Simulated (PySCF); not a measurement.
## Electronic structure of C3H9NSi (SMILES C=N[SiH2]CC) in real space

```xyz
14

C     2.5266   -0.1824   -0.7235
N     1.4018   -0.3208   -0.2051
Si    0.5048    0.5220    1.0013
C    -1.0829    1.0933    0.1206
C    -1.9211   -0.0675   -0.4005
H     3.2447    0.6019   -0.4639
H     2.8506   -0.8803   -1.4930
H     0.2381   -0.5250    1.9876
H     1.1486    1.6822    1.6376
H    -1.6814    1.6825    0.8172
H    -0.8351    1.7565   -0.7104
H    -1.3396   -0.6821   -1.0829
H    -2.2541   -0.6957    0.4227
H    -2.8017    0.2949   -0.9300
```

Geometry: GFN2-xTB.

Computed with wB97X-D/def2-SVPD, SCF density, gas phase (PySCF 2.14.0).

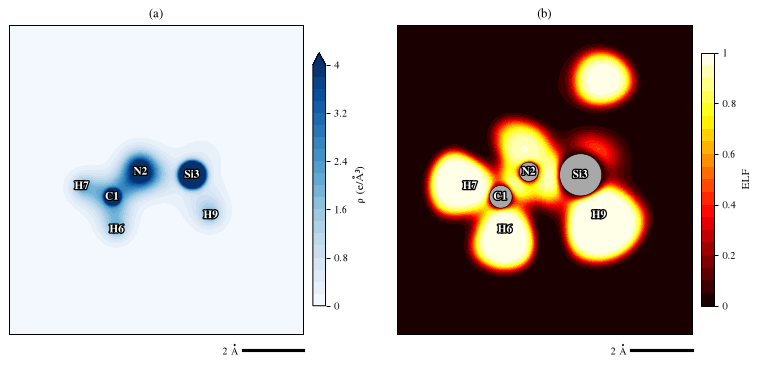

Figure 1. (a) total electron density; (b) electron localisation function on the plane of atoms N2, Si3 and H9. Grey discs cover the atomic cores in the ELF map.

Q: Interpret the plot.

A:
- The plane passes through C, N, Si and H nuclei.
- C–N (1.25 Å): ρ at the midpoint is about 2.9 e/Å³; the ELF peaks at about 0.90 between the atoms: a short, multiple covalent bond.
- Si–N (1.72 Å): the density is about 1.1 e/Å³ at the midpoint; the ELF peaks at about 0.95 between the atoms: a shared but strongly polarised pair.
- C–H (1.09 Å): the density is about 2 e/Å³ at the midpoint; the ELF climbs to about 1 towards the hydrogen, as it does in any bond to H (a covalent bond by its length).
- Si–H (1.47 Å): the density is about 0.79 e/Å³ at the midpoint; the ELF climbs to about 1 towards the hydrogen.
- The ELF also peaks beside N2, away from the bonds: lone-pair regions.

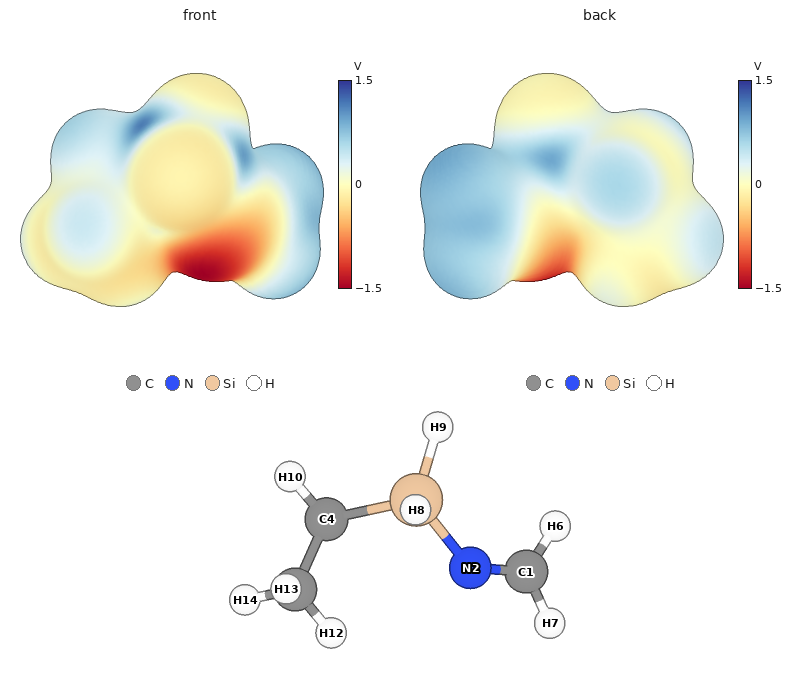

Figure 2. The molecular electrostatic potential painted on the density surface at 0.002 e/bohr³, seen from the front and from behind; the colour scale runs from red (negative) to blue (positive). The bare structure is drawn below in the same view.

Q: Where is the surface potential most negative and most positive?

A: The most negative region (about −1.5 V) lies over N2, the most positive (about +1.0 V) over Si3. N2 is a likely acceptor of a hydrogen bond.

Cost: the TDDFT wB97X-D/def2-SVPD run behind this (14 atoms in its input) took 49 s (wall time) on one thread of Arm Neoverse N1, with a peak memory of 0.79 GiB. The host was shared with other jobs, which can slow a run.
